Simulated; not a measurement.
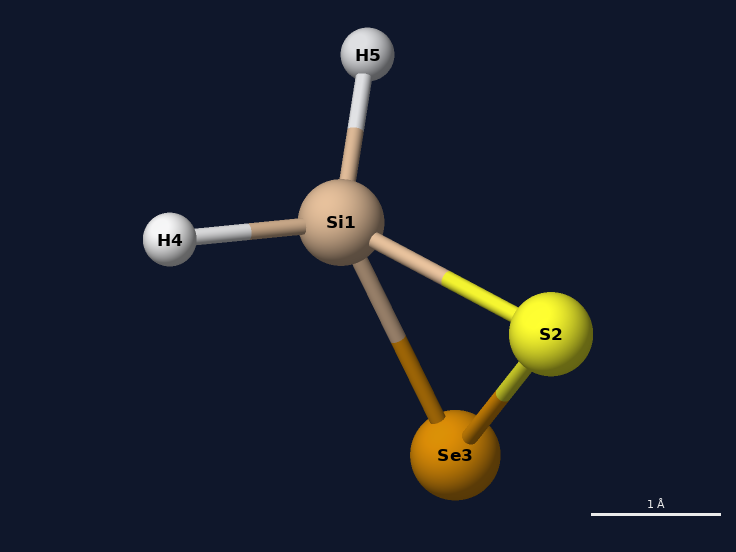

The view is orthographic, and the bar gives the scale. The geometry was computed by an optimisation with PBE0-D4/def2-TZVP. No frequency run is at hand to confirm it as a minimum.

Reconstruct the coordinates (Å) as seen: x to the right, y up, z towards the viewer, origin at the mean of the atomic positions.

```xyz
5
H2SSeSi
Si  -0.28   0.30   0.00
S    1.35  -0.57   0.99
Se   0.61  -1.51  -0.96
H   -1.61   0.17   0.63
H   -0.07   1.61  -0.65
```

Cost: the PBE0-D4/def2-TZVP relaxation behind this (5 atoms in its input) needed 16 s (wall time) on 2 threads of Arm Neoverse V1. The host was shared with other jobs. The program was a development build.
